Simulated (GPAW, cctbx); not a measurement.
# Spherical atoms fitted to a bonded crystal: KCdF₃

KCdF₃ in the cubic space group Pm3̄m; a = 4.428 Å. X-ray intensities were simulated from a PBE density from GPAW (a 550 eV cutoff and 4 × 4 × 4 k-points), with known thermal motion and noise (60,000 counts for the strongest reflection, and 1 % on top), and then refined in cctbx with spherical atoms, as is usual. The goodness of fit tells how far the misfit exceeds the noise, for three ranges of the data; d is the spacing of the reflecting planes.

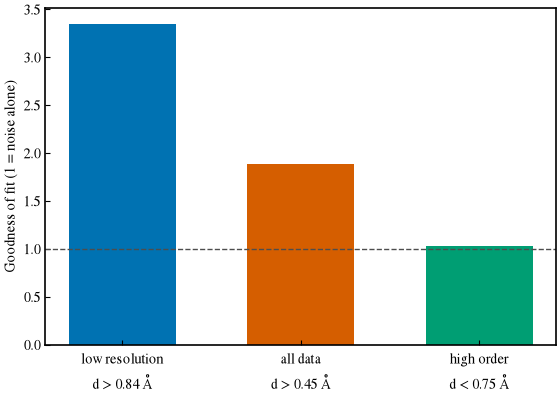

With the low-resolution data alone the goodness of fit is 3.4, with the high-order data 1.0. The shared and shifted outer electrons show at low angles; at high angles the cores do nearly all of the scattering, and they stay spherical. In all three fits the displacement parameters stay within 5 % or three standard uncertainties of the true ones.

| data | unique reflections | goodness of fit | R1 (%) |
| --- | --- | --- | --- |
| low resolution | 30 | 3.35 | 0.34 |
| all data | 132 | 1.89 | 0.30 |
| high order | 94 | 1.03 | 0.21 |

The structure is taken as given: this run doesn't tell whether it is the form that the compound takes at room conditions.

Wall times of the underlying runs (KCdF3), on shared hosts:

| program | run | level | atoms | k-mesh | cutoff | hardware | runs | wall time |
| --- | --- | --- | --- | --- | --- | --- | --- | --- |
| GPAW | SCF and density | PBE | 5 | 4×4×4 | 550 eV | 4 MPI ranks of Arm Neoverse V2 | 1 | 6 s |
| cctbx | simulated reflections | – | – | – | – | 1 thread of Arm Neoverse V2 | 1 | 0.23 s |
| cctbx | refinement | – | – | – | – | 1 thread of Arm Neoverse V2 | 3 | 0.33 to 0.36 s each |

Each time is that of one step. Some steps read the files of earlier runs, which need not all be listed here.
